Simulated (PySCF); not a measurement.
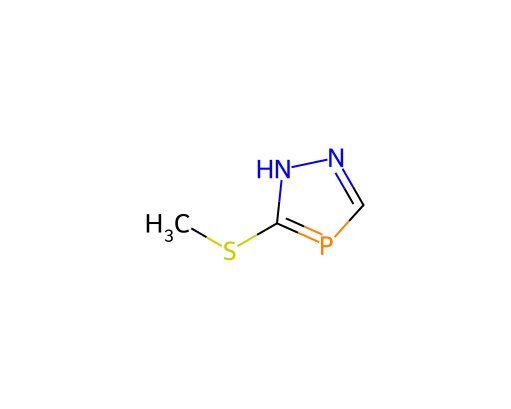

Structural formula above. The computed structure is the end point of a GFN2-xTB optimisation. No frequency run is at hand to confirm it as a minimum.

What does the molecule look like in three dimensions?

The molecule is C₃H₅N₂PS. As SMILES it reads `CSc1[nH]ncp1`. Independent rings (smallest set): 1 of 5 members, 1 of them aromatic. Among its groups: thioether. This geometry has Cs symmetry. Coordination: 1 C tetrahedral; 1 S bent; 2 C trigonal planar; 1 N trigonal planar; 1 N bent; 1 P bent.

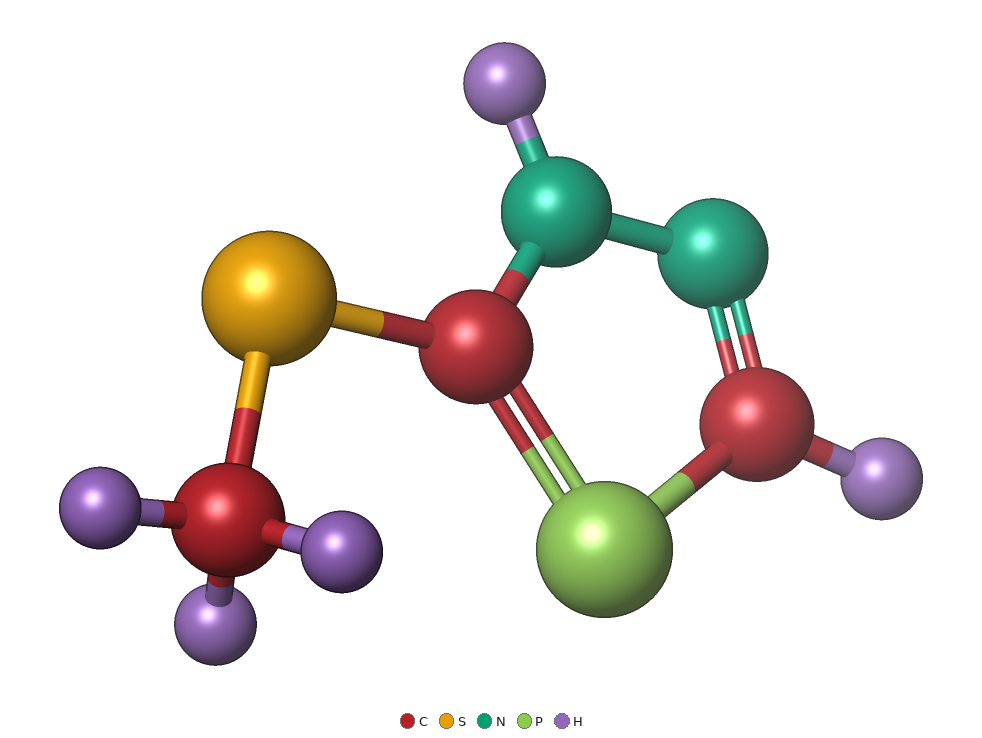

Time and hardware: the TDDFT B3LYP/def2-SVPD run behind this (12 atoms in its input) took 92 s of wall time on one thread (processor not recorded).
